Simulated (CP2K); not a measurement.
**AgCl (silver chloride): a chain of runs**

We compute the energy (RPA@PBE/ccGRB-T), then a single-point energy (RPA@PBE/ccGRB-T), then a single-point energy (RPA@PBE/ccGRB-T), then a single-point energy (RPA@PBE/ccGRB-T) of AgCl (silver chloride). The setting varied is the cutoff. 

The results are computed with CP2K 2026.2.

4 further runs of the same task are left out: 4 set aside as unsound or not needed.

## (1) The structure to begin with

AgCl: 2 atoms, total charge 0, spin state singlet. SMILES: `[Cl][Ag]`. The coordinates come from a PBE0-D4/def2-TZVP relaxation.

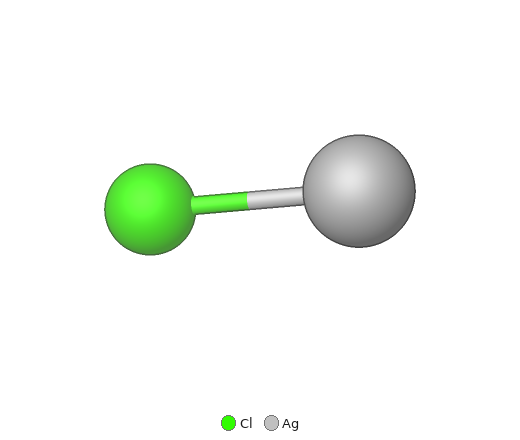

Viewed from a chosen angle; chlorine green, silver light grey.

## (2) The energy at RPA@PBE/ccGRB-T (density fitting, core potential, minimax 1, quadrature points 10) (run 5)

calc.inp reads:

```
&GLOBAL
    PROJECT_NAME calc
    RUN_TYPE ENERGY
    PRINT_LEVEL MEDIUM
&END

&FORCE_EVAL
    METHOD QS
    &DFT
        BASIS_SET_FILE_NAME BASIS_ccGRB_UZH
        POTENTIAL_FILE_NAME POTENTIAL_UZH
        AUTO_BASIS RI_AUX MEDIUM
        SORT_BASIS EXP
        CHARGE 0
        MULTIPLICITY 1
        &QS
            METHOD GPW
            EPS_DEFAULT 1.0E-10
        &END
        &MGRID
            CUTOFF 350
            REL_CUTOFF 50
            NGRIDS 4
        &END
        &POISSON
            PERIODIC NONE
            POISSON_SOLVER MULTIPOLE
        &END
        &SCF
            SCF_GUESS ATOMIC
            EPS_SCF 1.0E-06
            MAX_SCF 40
            &OT ON
                MINIMIZER CG
                PRECONDITIONER FULL_ALL
            &END
            &OUTER_SCF
                EPS_SCF 1.0E-06
                MAX_SCF 5
            &END
        &END
        &XC
            &XC_FUNCTIONAL
                &GGA_X_PBE
                &END
                &GGA_C_PBE
                &END
            &END
            &WF_CORRELATION
                &RI_RPA
                    QUADRATURE_POINTS 10
                    MINIMAX_QUADRATURE T
                    &HF
                        FRACTION 1
                        &SCREENING
                            EPS_SCHWARZ 1.0E-09
                            SCREEN_ON_INITIAL_P F
                        &END
                        &INTERACTION_POTENTIAL
                            POTENTIAL_TYPE COULOMB
                        &END
                        &MEMORY
                            MAX_MEMORY 1750
                        &END
                    &END
                &END
                MEMORY 1500
                &INTEGRALS
                    ERI_METHOD OS
                &END
                &LOW_SCALING
                &END
            &END
        &END
        &PRINT
            &MOMENTS
                PERIODIC F
                REFERENCE COM
                MAX_MOMENT 1
            &END
            &MO_CUBES
                NLUMO 1
                NHOMO -1
                WRITE_CUBE F
            &END
            &HIRSHFELD OFF
            &END
        &END
    &END
    &SUBSYS
        &CELL
            ABC [angstrom] 8.9 7.7 8
            PERIODIC NONE
        &END
        &COORD
            UNIT bohr
            Cl     1.8662935    -0.7133716     0.9278555
            Ag    -1.8105466     0.5997991    -0.9202966
        &END
        &TOPOLOGY
            &CENTER_COORDINATES
            &END
        &END
        &KIND Cl
            BASIS_SET ccGRB-T-q7
            POTENTIAL GTH-PBE-q7
        &END
        &KIND Ag
            BASIS_SET ccGRB-T-q11
            POTENTIAL GTH-PBE-q11
        &END
    &END
&END
```

The run is started by

```
$ OMP_NUM_THREADS=2 cp2k.psmp -i calc.inp -o calc.out
```

Output:

```text
CP2K| version string:                                       CP2K version 2026.2
[...]
 GLOBAL| Method name                                                        CP2K
[...]
 GLOBAL| Run type                                                         ENERGY
[...]
 DFT| Spin restricted Kohn-Sham (RKS) calculation                            RKS
 DFT| Multiplicity                                                             1
[...]
 DFT| Charge                                                                   0
[...]
 FUNCTIONAL| GGA_X_PBE:
[...]
 FUNCTIONAL| GGA_C_PBE:
[...]
 QS| Method:                                                                 GPW
[...]
 QS| Density cutoff [a.u.]:                                                175.0
[...]
 QS| Relative density cutoff [a.u.]:                                        25.0
[...]
                             - Atoms:                                          2
[...]
                             - Spherical basis functions:                     76
[...]
 Number of electrons:                                                         18
[...]
     1 OT CG       0.15E+00    0.3     0.08257578       -51.8117975541 -5.18E+01
[...]
    16 OT CG       0.89E-01    0.3     0.00000033       -52.0534526050 -3.25E-11
  *** SCF run converged in    16 steps ***
[...]
  Overlap energy of the core charge distribution:               0.00000001538925
  Self energy of the core charge distribution:                -93.31189355616037
  Core Hamiltonian energy:                                     28.32262604538078
  Hartree energy:                                              21.66157957750611
  Exchange-correlation energy:                                 -8.72576468713737
  Total energy:                                               -52.05345260502159
[...]
                     Mulliken Population Analysis
 #  Atom  Element  Kind  Atomic population                           Net charge
       1     Cl       1          7.332498                             -0.332498
       2     Ag       2         10.667502                              0.332498
 # Total charge                             18.000000                  0.000000
[...]
  Dipole moment [Debye]
    X= -0.4137217E+01 Y=  0.1499475E+01 Z= -0.2099752E+01  Total=      4.8758535
[...]
 HOMO - LUMO gap [eV] :    2.303617
[...]
 ENERGY| Total FORCE_EVAL ( QS ) energy [hartree]            -50.885314562825855
[...]
```

It took 18 s on 2 threads of Intel Xeon Platinum 8488C (Sapphire Rapids), shared host; peak memory 0.84 GiB.

## (3) The energy at RPA@PBE/ccGRB-T (density fitting, core potential, minimax 1, quadrature points 10) (run 6)

job.inp reads:

```
&GLOBAL
 PROJECT job
 RUN_TYPE ENERGY
 PRINT_LEVEL MEDIUM
&END

&FORCE_EVAL
 METHOD Quickstep
 &DFT
  BASIS_SET_FILE_NAME BASIS_ccGRB_UZH
  POTENTIAL_FILE_NAME POTENTIAL_UZH
  AUTO_BASIS RI_AUX MEDIUM
  SORT_BASIS EXP
  &QS
   METHOD GPW
   EPS_DEFAULT 1.0E-10
  &END
  &MGRID
   CUTOFF 450
   REL_CUTOFF 50
   NGRIDS 4
  &END
  &POISSON
   PERIODIC NONE
   POISSON_SOLVER MULTIPOLE
  &END
  &SCF
   SCF_GUESS ATOMIC
   EPS_SCF 1.0E-06
   MAX_SCF 40
   &OT
    MINIMIZER CG
    PRECONDITIONER FULL_ALL
   &END
   &OUTER_SCF
    EPS_SCF 1.0E-06
    MAX_SCF 5
   &END
  &END
  &XC
   &XC_FUNCTIONAL
    &GGA_X_PBE
    &END
    &GGA_C_PBE
    &END
   &END
   &WF_CORRELATION
    &RI_RPA
     QUADRATURE_POINTS 10
     MINIMAX_QUADRATURE T
     &HF
      FRACTION 1
      &SCREENING
       EPS_SCHWARZ 1.0E-09
      &END
      &MEMORY
       MAX_MEMORY 1750
      &END
     &END
    &END
    MEMORY 1500
    &INTEGRALS
     ERI_METHOD OS
    &END
    &LOW_SCALING
    &END
   &END
  &END
  &PRINT
   &MOMENTS
    PERIODIC F
    REFERENCE COM
    MAX_MOMENT 1
   &END
   &MO_CUBES
    NLUMO 1
    NHOMO -1
    WRITE_CUBE F
   &END
   &HIRSHFELD OFF
   &END
  &END
 &END
 &SUBSYS
  &CELL
   ABC 8.9 7.7 8
   PERIODIC NONE
  &END
  &COORD
   UNIT bohr
   Cl     1.8662935    -0.7133716     0.9278555
   Ag    -1.8105466     0.5997991    -0.9202966
  &END
  &TOPOLOGY
   &CENTER_COORDINATES
   &END
  &END
  &KIND Cl
   BASIS_SET ccGRB-T-q7
   POTENTIAL GTH-PBE-q7
  &END
  &KIND Ag
   BASIS_SET ccGRB-T-q11
   POTENTIAL GTH-PBE-q11
  &END
 &END
&END
```

The run is started by

```
$ OMP_NUM_THREADS=2 cp2k.psmp job.inp > job.out
```

Output:

```text
CP2K| version string:                                       CP2K version 2026.2
[...]
 GLOBAL| Method name                                                        CP2K
[...]
 GLOBAL| Run type                                                         ENERGY
[...]
 DFT| Spin restricted Kohn-Sham (RKS) calculation                            RKS
 DFT| Multiplicity                                                             1
[...]
 DFT| Charge                                                                   0
[...]
 FUNCTIONAL| GGA_X_PBE:
[...]
 FUNCTIONAL| GGA_C_PBE:
[...]
 QS| Method:                                                                 GPW
[...]
 QS| Density cutoff [a.u.]:                                                225.0
[...]
 QS| Relative density cutoff [a.u.]:                                        25.0
[...]
                             - Atoms:                                          2
[...]
                             - Spherical basis functions:                     76
[...]
 Number of electrons:                                                         18
[...]
     1 OT CG       0.15E+00    0.4     0.08257462       -51.8117942863 -5.18E+01
[...]
    16 OT CG       0.89E-01    0.5     0.00000033       -52.0534471463 -3.22E-11
  *** SCF run converged in    16 steps ***
[...]
  Overlap energy of the core charge distribution:               0.00000001538925
  Self energy of the core charge distribution:                -93.31189355616037
  Core Hamiltonian energy:                                     28.32261358165182
  Hartree energy:                                              21.66158957025915
  Exchange-correlation energy:                                 -8.72575675746425
  Total energy:                                               -52.05344714632441
[...]
                     Mulliken Population Analysis
 #  Atom  Element  Kind  Atomic population                           Net charge
       1     Cl       1          7.332496                             -0.332496
       2     Ag       2         10.667504                              0.332496
 # Total charge                             18.000000                  0.000000
[...]
  Dipole moment [Debye]
    X= -0.4137221E+01 Y=  0.1499472E+01 Z= -0.2099753E+01  Total=      4.8758565
[...]
 HOMO - LUMO gap [eV] :    2.303634
[...]
 ENERGY| Total FORCE_EVAL ( QS ) energy [hartree]            -50.885315778290135
[...]
```

Run time: 22 s. Hardware: 2 threads of Intel Xeon Platinum 8488C (Sapphire Rapids), shared host; peak memory 0.95 GiB.

## (4) A single-point energy at RPA@PBE/ccGRB-T (density fitting, core potential, minimax 1, quadrature points 10) (run 7)

gas.inp reads:

```
&GLOBAL
   PROJECT_NAME gas
   RUN_TYPE ENERGY
   PRINT_LEVEL MEDIUM
&END

&FORCE_EVAL
   METHOD Quickstep
   &DFT
      BASIS_SET_FILE_NAME BASIS_ccGRB_UZH
      POTENTIAL_FILE_NAME POTENTIAL_UZH
      AUTO_BASIS RI_AUX MEDIUM
      SORT_BASIS EXP
      &QS
         METHOD GPW
         EPS_DEFAULT 1.0E-10
      &END
      # plane-wave cutoff in Ry
      &MGRID
         CUTOFF 600
         REL_CUTOFF 50
         NGRIDS 4
      &END
      &POISSON
         PERIODIC NONE
         POISSON_SOLVER MULTIPOLE
      &END
      # SCF settings
      &SCF
         SCF_GUESS ATOMIC
         EPS_SCF 1.0E-06
         MAX_SCF 40
         &OT
            MINIMIZER CG
            PRECONDITIONER FULL_ALL
         &END
         &OUTER_SCF
            EPS_SCF 1.0E-06
            MAX_SCF 5
         &END
      &END
      # exchange and correlation
      &XC
         &XC_FUNCTIONAL
            &GGA_X_PBE
            &END
            &GGA_C_PBE
            &END
         &END
         # correlation from orbitals
         &WF_CORRELATION
            &RI_RPA
               QUADRATURE_POINTS 10
               MINIMAX_QUADRATURE T
               &HF
                  FRACTION 1
                  &SCREENING
                     EPS_SCHWARZ 1.0E-09
                  &END
                  &MEMORY
                     MAX_MEMORY 1750
                  &END
               &END
            &END
            MEMORY 1500
            &INTEGRALS
               ERI_METHOD OS
            &END
            &LOW_SCALING
            &END
         &END
      &END
      &PRINT
         &MOMENTS
            PERIODIC F
            REFERENCE COM
            MAX_MOMENT 1
         &END
         &MO_CUBES
            NLUMO 1
            NHOMO -1
            WRITE_CUBE F
         &END
         &HIRSHFELD OFF
         &END
      &END
   &END
   # atoms, cell and kinds
   &SUBSYS
      &CELL
         ABC 8.9 7.7 8
         PERIODIC NONE
      &END
      &COORD
         UNIT bohr
         Cl     1.8662935    -0.7133716     0.9278555
         Ag    -1.8105466     0.5997991    -0.9202966
      &END
      &TOPOLOGY
         &CENTER_COORDINATES
         &END
      &END
      &KIND Cl
         BASIS_SET ccGRB-T-q7
         POTENTIAL GTH-PBE-q7
      &END
      &KIND Ag
         BASIS_SET ccGRB-T-q11
         POTENTIAL GTH-PBE-q11
      &END
   &END
&END
```

The run is started by

```
$ OMP_NUM_THREADS=2 cp2k.psmp -i gas.inp > gas.out 2>&1
```

Output:

```text
CP2K| version string:                                       CP2K version 2026.2
[...]
 GLOBAL| Method name                                                        CP2K
[...]
 GLOBAL| Run type                                                         ENERGY
[...]
 DFT| Spin restricted Kohn-Sham (RKS) calculation                            RKS
 DFT| Multiplicity                                                             1
[...]
 DFT| Charge                                                                   0
[...]
 FUNCTIONAL| GGA_X_PBE:
[...]
 FUNCTIONAL| GGA_C_PBE:
[...]
 QS| Method:                                                                 GPW
[...]
 QS| Density cutoff [a.u.]:                                                300.0
[...]
 QS| Relative density cutoff [a.u.]:                                        25.0
[...]
                             - Atoms:                                          2
[...]
                             - Spherical basis functions:                     76
[...]
 Number of electrons:                                                         18
[...]
     1 OT CG       0.15E+00    0.9     0.08257464       -51.8117947048 -5.18E+01
[...]
    16 OT CG       0.89E-01    1.0     0.00000033       -52.0534474568 -3.25E-11
  *** SCF run converged in    16 steps ***
[...]
  Overlap energy of the core charge distribution:               0.00000001538925
  Self energy of the core charge distribution:                -93.31189355616037
  Core Hamiltonian energy:                                     28.32261682523632
  Hartree energy:                                              21.66158656224233
  Exchange-correlation energy:                                 -8.72575730350418
  Total energy:                                               -52.05344745679664
[...]
                     Mulliken Population Analysis
 #  Atom  Element  Kind  Atomic population                           Net charge
       1     Cl       1          7.332497                             -0.332497
       2     Ag       2         10.667503                              0.332497
 # Total charge                             18.000000                 -0.000000
[...]
  Dipole moment [Debye]
    X= -0.4137215E+01 Y=  0.1499465E+01 Z= -0.2099747E+01  Total=      4.8758467
[...]
 HOMO - LUMO gap [eV] :    2.303615
[...]
 ENERGY| Total FORCE_EVAL ( QS ) energy [hartree]            -50.885315659461106
[...]
```

Run time: 35 s. Hardware: 2 threads of Intel Xeon Platinum 8488C (Sapphire Rapids), shared host; peak memory 1.1 GiB.

## (5) A single-point energy at RPA@PBE/ccGRB-T (density fitting, core potential, minimax 1, quadrature points 10) (run 8)

job.inp reads:

```
&GLOBAL
  PROJECT job
  RUN_TYPE ENERGY
  PRINT_LEVEL MEDIUM
&END GLOBAL

&FORCE_EVAL
  METHOD QUICKSTEP
  &DFT
    BASIS_SET_FILE_NAME BASIS_ccGRB_UZH
    POTENTIAL_FILE_NAME POTENTIAL_UZH
    AUTO_BASIS RI_AUX MEDIUM
    SORT_BASIS EXP
    &QS
      METHOD GPW
      EPS_DEFAULT 1.0E-10
    &END QS
    &MGRID
      CUTOFF 800
      REL_CUTOFF 50
      NGRIDS 4
    &END MGRID
    &POISSON
      PERIODIC NONE
      POISSON_SOLVER MULTIPOLE
    &END POISSON
    &SCF
      SCF_GUESS ATOMIC
      EPS_SCF 1.0E-06
      MAX_SCF 40
      &OT
        MINIMIZER CG
        PRECONDITIONER FULL_ALL
      &END OT
      &OUTER_SCF
        EPS_SCF 1.0E-06
        MAX_SCF 5
      &END OUTER_SCF
    &END SCF
    &XC
      &XC_FUNCTIONAL
        &GGA_X_PBE
        &END GGA_X_PBE
        &GGA_C_PBE
        &END GGA_C_PBE
      &END XC_FUNCTIONAL
      &WF_CORRELATION
        &RI_RPA
          QUADRATURE_POINTS 10
          MINIMAX_QUADRATURE T
          &HF
            FRACTION 1
            &SCREENING
              EPS_SCHWARZ 1.0E-09
            &END SCREENING
            &MEMORY
              MAX_MEMORY 1750
            &END MEMORY
          &END HF
        &END RI_RPA
        MEMORY 1500
        &INTEGRALS
          ERI_METHOD OS
        &END INTEGRALS
        &LOW_SCALING
        &END LOW_SCALING
      &END WF_CORRELATION
    &END XC
    &PRINT
      &MOMENTS
        PERIODIC F
        REFERENCE COM
        MAX_MOMENT 1
      &END MOMENTS
      &MO_CUBES
        NLUMO 1
        NHOMO -1
        WRITE_CUBE F
      &END MO_CUBES
      &HIRSHFELD OFF
      &END HIRSHFELD
    &END PRINT
  &END DFT
  &SUBSYS
    &CELL
      ABC 8.9 7.7 8
      PERIODIC NONE
    &END CELL
    &COORD
      UNIT bohr
      Cl     1.8662935    -0.7133716     0.9278555
      Ag    -1.8105466     0.5997991    -0.9202966
    &END COORD
    &TOPOLOGY
      &CENTER_COORDINATES
      &END CENTER_COORDINATES
    &END TOPOLOGY
    &KIND Cl
      BASIS_SET ccGRB-T-q7
      POTENTIAL GTH-PBE-q7
    &END KIND
    &KIND Ag
      BASIS_SET ccGRB-T-q11
      POTENTIAL GTH-PBE-q11
    &END KIND
  &END SUBSYS
&END FORCE_EVAL
```

The run is started by

```
$ OMP_NUM_THREADS=2 cp2k.psmp -i job.inp -o job.out
```

Output:

```text
CP2K| version string:                                       CP2K version 2026.2
[...]
 GLOBAL| Method name                                                        CP2K
[...]
 GLOBAL| Run type                                                         ENERGY
[...]
 DFT| Spin restricted Kohn-Sham (RKS) calculation                            RKS
 DFT| Multiplicity                                                             1
[...]
 DFT| Charge                                                                   0
[...]
 FUNCTIONAL| GGA_X_PBE:
[...]
 FUNCTIONAL| GGA_C_PBE:
[...]
 QS| Method:                                                                 GPW
[...]
 QS| Density cutoff [a.u.]:                                                400.0
[...]
 QS| Relative density cutoff [a.u.]:                                        25.0
[...]
                             - Atoms:                                          2
[...]
                             - Spherical basis functions:                     76
[...]
 Number of electrons:                                                         18
[...]
     1 OT CG       0.15E+00    1.6     0.08257465       -51.8117943701 -5.18E+01
[...]
    16 OT CG       0.89E-01    1.8     0.00000033       -52.0534471885 -3.22E-11
  *** SCF run converged in    16 steps ***
[...]
  Overlap energy of the core charge distribution:               0.00000001538925
  Self energy of the core charge distribution:                -93.31189355616037
  Core Hamiltonian energy:                                     28.32261673680772
  Hartree energy:                                              21.66158698427296
  Exchange-correlation energy:                                 -8.72575736883340
  Total energy:                                               -52.05344718852385
[...]
                     Mulliken Population Analysis
 #  Atom  Element  Kind  Atomic population                           Net charge
       1     Cl       1          7.332498                             -0.332498
       2     Ag       2         10.667502                              0.332498
 # Total charge                             18.000000                  0.000000
[...]
  Dipole moment [Debye]
    X= -0.4137224E+01 Y=  0.1499470E+01 Z= -0.2099752E+01  Total=      4.8758578
[...]
 HOMO - LUMO gap [eV] :    2.303627
[...]
 ENERGY| Total FORCE_EVAL ( QS ) energy [hartree]            -50.885315539466873
[...]
```

Run time: 55 s. Hardware: 2 threads of Intel Xeon Platinum 8488C (Sapphire Rapids), shared host; peak memory 1.5 GiB.

## (6) All runs side by side

| run | cutoff | energy (Eh) | dipole moment (D) | HOMO energy (eV) | LUMO energy (eV) | wall time |
| --- | --- | --- | --- | --- | --- | --- |
| 5 | 350 | -50.885315 | 4.88 | -6.21 | -3.91 | 18 s |
| 6 | 450 | -50.885316 | 4.88 | -6.21 | -3.91 | 22 s |
| 7 | 600 | -50.885316 | 4.88 | -6.21 | -3.91 | 35 s |
| 8 | 800 | -50.885316 | 4.88 | -6.21 | -3.91 | 55 s |

Convergence of the total energy of singlet AgCl with the cutoff, against the last point:

| cutoff | from the last (mEh) | wall time |
| --- | --- | --- |
| 350 Ry | +0.001 | 18 s |
| 450 Ry | -0.000 | 22 s |
| 600 Ry | -0.000 | 35 s |
| 800 Ry | +0.000 | 55 s |

Convergence of the dipole moment (of the density that the program reports) of singlet AgCl with the cutoff, against the last point:

| cutoff | from the last (D) | wall time |
| --- | --- | --- |
| 350 Ry | -0.0000 | 18 s |
| 450 Ry | -0.0000 | 22 s |
| 600 Ry | -0.0000 | 35 s |
| 800 Ry | +0.0000 | 55 s |

## (7) Outcome

| quantity | value |
| --- | --- |
| run 8, RPA@PBE/ccGRB-T: total energy | -50.88532 Eh |
| run 8, RPA@PBE/ccGRB-T: dipole moment (of the density that the program reports) | 4.88 D |
| run 8, RPA@PBE/ccGRB-T: HOMO energy (PBE Kohn–Sham orbitals) | -6.21 eV |
| run 8, RPA@PBE/ccGRB-T: LUMO energy (PBE Kohn–Sham orbitals) | -3.91 eV |
| run 8, RPA@PBE/ccGRB-T: HOMO–LUMO gap (PBE Kohn–Sham orbitals) | 2.30 eV |
| run 8, RPA@PBE/ccGRB-T: RPA correlation energy | -638.6 mEh |

In words: The total energy agrees within 0.001 eV over the runs. All runs together took 2.2 min, the longest 55 s.
